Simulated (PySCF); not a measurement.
**NMR shielding calculation, with input and output: CH₅AlF₃N**

CH₅AlF₃N, SMILES [NH3+][AlH2-][C](F)(F)F, computed with GIAO PBE0/STO-3G NMR shielding, non-relativistic, gas phase (PySCF 2.14.0).

The geometry comes from this level: GFN2-xTB. It belongs to a series of runs on one base structure; here: PBE0/STO-3G; grid level 3; conv 1e-06. Figures and captions count atoms from 1; the log counts them from 0 in places.

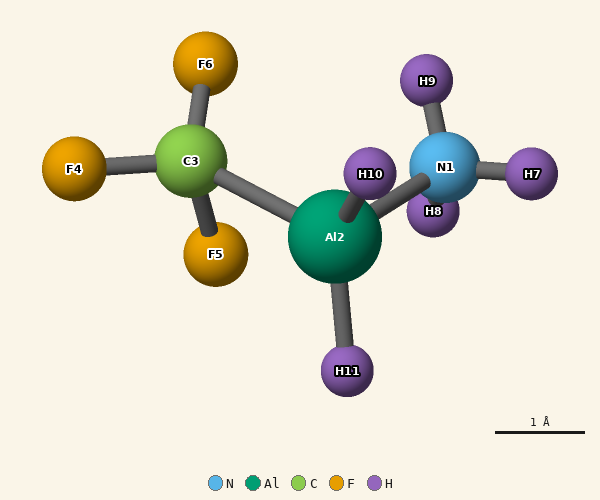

Fig. 1: The structure (ball-and-stick view, seen at an oblique angle; atoms are numbered from 1 in the order of the input). Sticks mark near contacts.

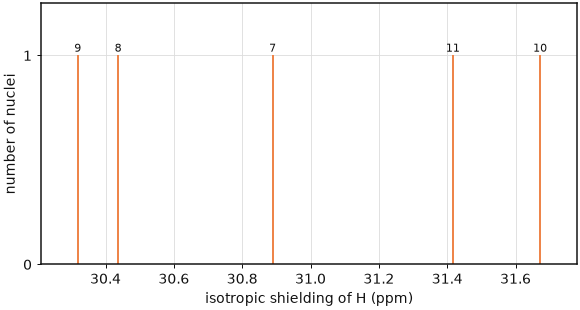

Fig. 2: Isotropic shieldings of the hydrogen nuclei in this fixed geometry, labelled by atom number; shielding grows to the right, so chemical shift grows to the left. The least shielded is H9 (30.3 ppm), the most shielded H10 (31.7 ppm).

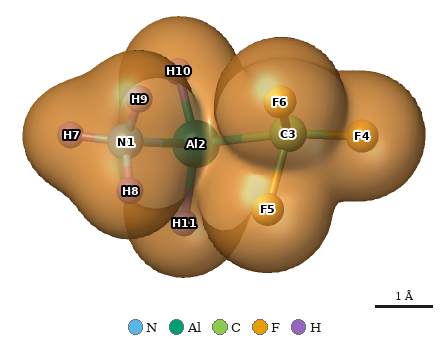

Fig. 3: Isosurface of the electron density at 0.05 e/Å³ (orange), seen from the side. At this value the surface is in one piece. On the grid the lowest density along these lines, outside the cores, is 1.7 e/Å³ (C–F, 1.34 Å), 0.35 e/Å³ (Al–N, 2.04 Å), 0.44 e/Å³ (C–Al, 2.07 Å) and 2.2 e/Å³ (N–H, 1.02 Å).

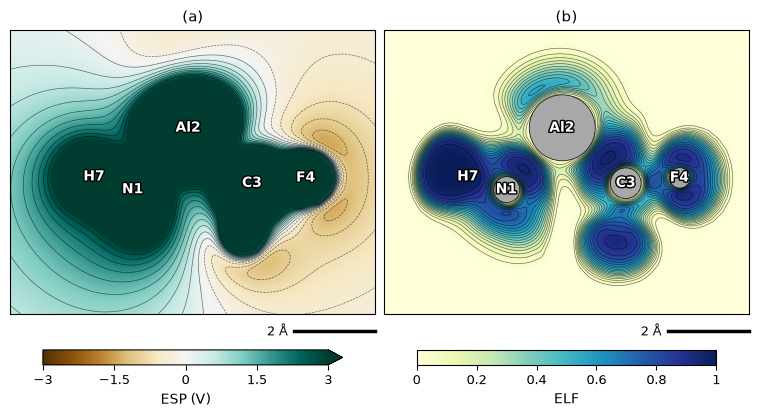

Fig. 4: (a) electrostatic potential; (b) ELF on the plane of atoms N1, Al2 and C3. Grey discs, where drawn, cover atomic cores. The section cuts through N, Al, C, F and H sites. C–F (1.34 Å): the ELF peaks at about 0.80 between the atoms, which marks a polar covalent bond. Al–N (2.04 Å): the ELF peaks at about 0.95 in the valence shell of N, 0.7 Å from its nucleus, and is about 0.65 at the midpoint. C–Al (2.07 Å): the ELF peaks at about 0.95 in the valence shell of C, 0.8 Å from its nucleus, and is about 0.85 at the midpoint. N–H (1.02 Å): the ELF climbs to about 1 towards the hydrogen, as it does in any bond to H; a covalent bond by its length.

The input and output of the run follow.

### The input
```
{"job": {"kind": "nmr", "xc": "PBE0", "basis": "STO-3G", "pop": false, "scf": {"conv": 1e-06}, "grid": 3}, "charge": 0, "multiplicity": 1}
N      1.407670    -0.279602     0.225260
Al    -0.015983     1.039675    -0.408159
C     -1.483209    -0.410589    -0.226722
F     -2.815709    -0.383319    -0.348261
F     -1.246258    -0.107639     1.145836
F     -1.139987    -1.732056    -0.288471
H      2.357383     0.058463     0.082200
H      1.286510    -0.457528     1.224911
H      1.319024    -1.177291    -0.256404
H      0.361739     1.336927    -1.872182
H     -0.025756     2.115630     0.696029
```

The first line tells a small driver script what to run in PySCF; the rest is the geometry in Å.

Launch command:
```bash
OMP_NUM_THREADS=1 python <driver script> task.json out
```

### Output
```
final grid: 139032 points
cycle   1  E = -628.7601386653  dE =  4.589e-01  |g| = 6.448e-01  |ddm| = 3.798e+00
cycle   2  E = -628.7699385498  dE = -9.800e-03  |g| = 6.740e-01  |ddm| = 1.625e+00
cycle   3  E = -628.9035995366  dE = -1.337e-01  |g| = 4.861e-02  |ddm| = 8.614e-01
cycle   4  E = -628.9043743368  dE = -7.748e-04  |g| = 1.948e-02  |ddm| = 1.136e-01
cycle   5  E = -628.9045181248  dE = -1.438e-04  |g| = 2.675e-03  |ddm| = 3.540e-02
cycle   6  E = -628.9045208602  dE = -2.735e-06  |g| = 4.353e-04  |ddm| = 5.280e-03
cycle   7  E = -628.9045209314  dE = -7.120e-08  |g| = 1.020e-04  |ddm| = 8.943e-04
converged SCF energy = -628.9045209314

GIAO shielding tensors (ppm)
atom      isotropic    diamagn.    paramagn.     s11        s22        s33       span
  0 N      299.511     308.342      -8.832    287.188    302.794    308.551     21.363
  1 Al     469.022     782.137    -313.115    412.356    471.580    523.129    110.773
  2 C      118.033     262.691    -144.658    105.657    115.040    133.402     27.745
  3 F      399.694     453.812     -54.118    337.272    397.435    464.374    127.103
  4 F      399.477     462.063     -62.586    341.091    417.881    439.460     98.369
  5 F      401.118     457.831     -56.713    348.666    393.630    461.058    112.392
  6 H       30.889      28.361       2.528     24.709     25.095     42.864     18.155
  7 H       30.437      29.081       1.356     23.899     27.302     40.109     16.210
  8 H       30.319      29.134       1.185     23.257     27.774     39.926     16.669
  9 H       31.672      32.288      -0.616     28.576     29.570     36.871      8.295
 10 H       31.417      32.413      -0.996     28.732     29.072     36.447      7.715
```

### Key numbers

| quantity | value |
| --- | --- |
| outcome | converged |
| total energy | −628.904521 hartree |
| HOMO | −2.07 eV |
| LUMO | 7.51 eV |
| dipole moment | 5.90 D |
| isotropic shielding, N | 299.5 ppm |
| isotropic shielding, Al | 469.0 ppm |
| isotropic shielding, C | 118.0 ppm |
| isotropic shielding, F | 399.5 to 401.1 ppm |
| isotropic shielding, H | 30.3 to 31.7 ppm |
| hardware | 1 CPU thread, shared host |
| wall time | 3.4 s |
| peak memory | 0.46 GiB |

### Notes

Settings chosen away from the usual ones: PBE0/STO-3G; grid level 3; conv 1e-06.

Hardware: one thread of AMD EPYC 9R45. The machine was shared with other jobs.
